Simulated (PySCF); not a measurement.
C$_{3}$H$_{10}$BNO

```xyz
16

C    -1.7472    1.2359   -0.1133
N    -1.2572   -0.1238   -0.1763
B    -0.0028   -0.5833    0.2267
C     0.3343   -2.1424    0.1403
O     0.9080    0.3119    0.7815
C     1.8159    1.0653    0.0346
H    -1.9223    1.6391   -1.1159
H    -1.0055    1.8483    0.3939
H    -2.6836    1.2844    0.4481
H    -1.9490   -0.7720   -0.5215
H    -0.4974   -2.7381   -0.2263
H     0.6150   -2.5263    1.1180
H     1.1841   -2.3203   -0.5162
H     2.5542    0.4213   -0.4613
H     2.3381    1.7332    0.7230
H     1.3153    1.6671   -0.7353
```

Geometry: GFN2-xTB; a saddle point, not a minimum.

Theory: PBE0/pcSseg-1, SCF density, gas phase, non-relativistic (PySCF).

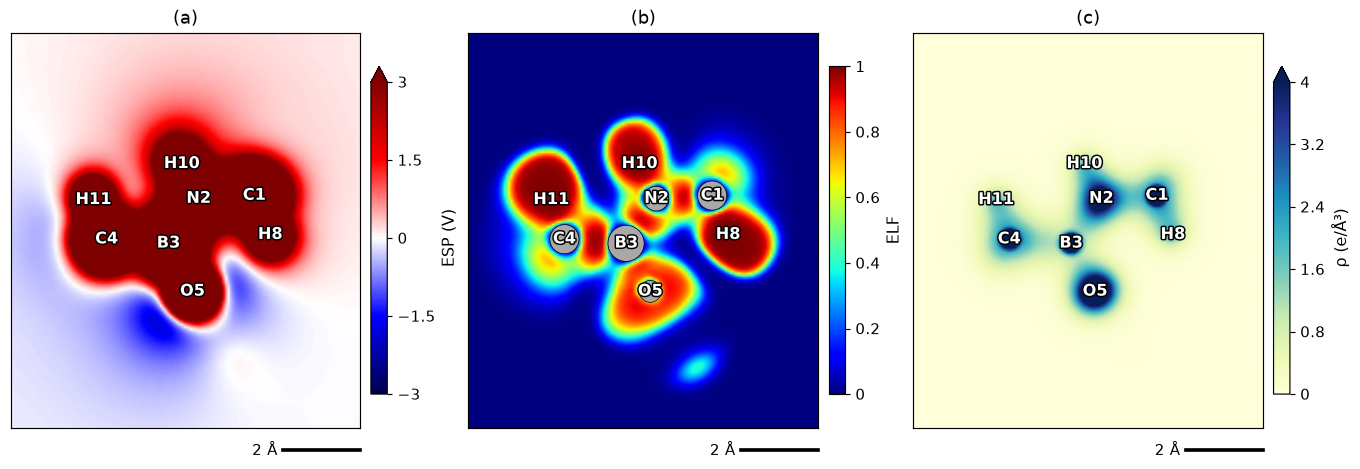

Figure 1. (a) electrostatic potential; (b) electron localisation function; (c) electron density on the plane of atoms N2, C1 and H8. Grey discs cover the atomic cores in the ELF map.

Read the bonding off the picture.

The section cuts through C, N, B, O and H sites. B–O (1.39 Å): ρ at the midpoint is about 1.9 e/Å³; the ELF peaks at about 0.90 between the atoms, as expected for a polar covalent bond. B–N (1.40 Å): the density is about 2 e/Å³ at the midpoint; the ELF peaks at about 0.90 between the atoms: a short, strongly polar bond. C–N (1.45 Å): the density is about 1.9 e/Å³ at the midpoint; the ELF peaks at about 0.95 between the atoms (a covalent bond). C–B (1.60 Å): ρ is about 1.3 e/Å³ halfway; the ELF peaks at about 1 between the atoms, as expected for a covalent bond. N–H (1.01 Å): the density is about 2.9 e/Å³ at the midpoint; the ELF climbs to about 1 towards the hydrogen, as it does in any bond to H: an ordinary covalent bond to hydrogen. The ELF also peaks beside O5, away from the bonds: lone-pair regions. In this plane, outside the dense part of the molecule, the potential is most negative (−1.8 V) near O5.

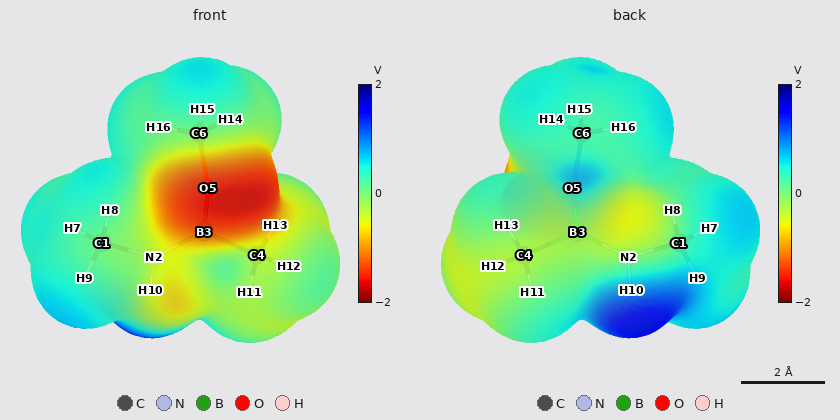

Figure 2. The electrostatic potential painted on the density surface at 0.002 e/bohr³, seen from the front and from behind; the colour scale runs from red (negative) to blue (positive).

Where is the surface potential most negative and most positive?

The most negative region (about −1.7 V, or −39 kcal/mol for a unit charge) lies over O5, the most positive (about +1.6 V, or +37 kcal/mol for a unit charge) over H10. O5 is a likely acceptor of a hydrogen bond.

What dipole moment does the calculation give?

Its dipole moment is 1.90 D.

Time and hardware: the PBE0/pcSseg-1 NMR shielding run behind this (16 atoms in its input) needed 16 s on one thread of AMD EPYC 7R13, with a peak memory of 0.74 GiB. The host was shared with other jobs, which can slow a run.
